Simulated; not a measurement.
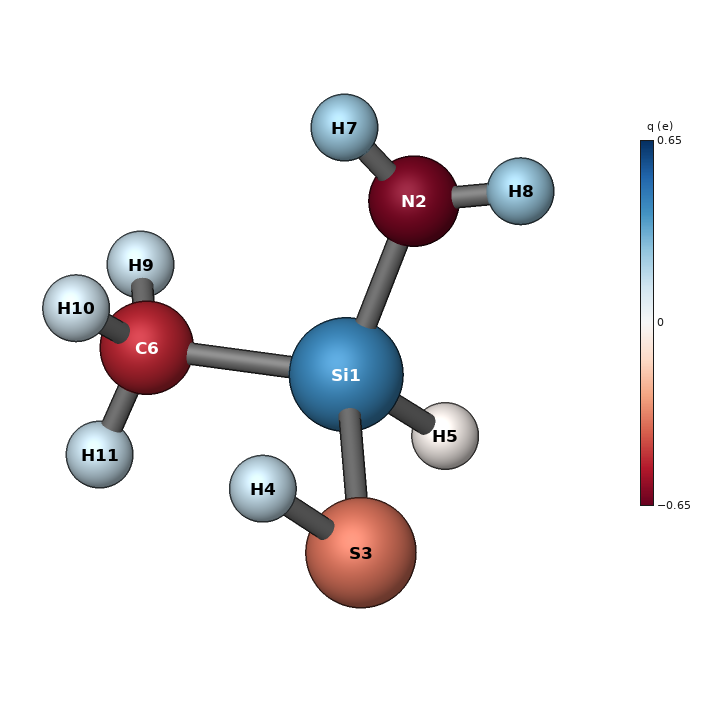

Atoms are coloured by their Mulliken charges. The computed structure is the end point of a PBE0-D4/def2-TZVP optimisation. Level of theory: RKS PBE0-D4/def2-TZVP.

**Which atom carries the highest charge (most positive or least negative)?**

Si1 (0.42 e).

**And the lowest?**

N2 (−0.61 e).

Give the Mulliken charges atom by atom.

```json
{"atom": "Si1", "value (e)": "0.42"}
{"atom": "N2", "value (e)": "−0.61"}
{"atom": "S3", "value (e)": "−0.35"}
{"atom": "H4", "value (e)": "0.15"}
{"atom": "H5", "value (e)": "−0.03"}
{"atom": "C6", "value (e)": "−0.49"}
{"atom": "H7", "value (e)": "0.24"}
{"atom": "H8", "value (e)": "0.24"}
{"atom": "H9", "value (e)": "0.15"}
{"atom": "H10", "value (e)": "0.13"}
{"atom": "H11", "value (e)": "0.15"}
```

Mulliken values depend strongly on the basis set and can even reverse the polarity of a bond.

Time and hardware: the PBE0-D4/def2-TZVP run behind this (11 atoms in its input) took 32 s of wall time on 4 threads of Intel Xeon 6975P-C. Launch command: `dft run in.yaml --threads 4 --pin off --events-out ev --progress --plain --max-ram 9574MiB`. The host was shared, and the program was a development build.
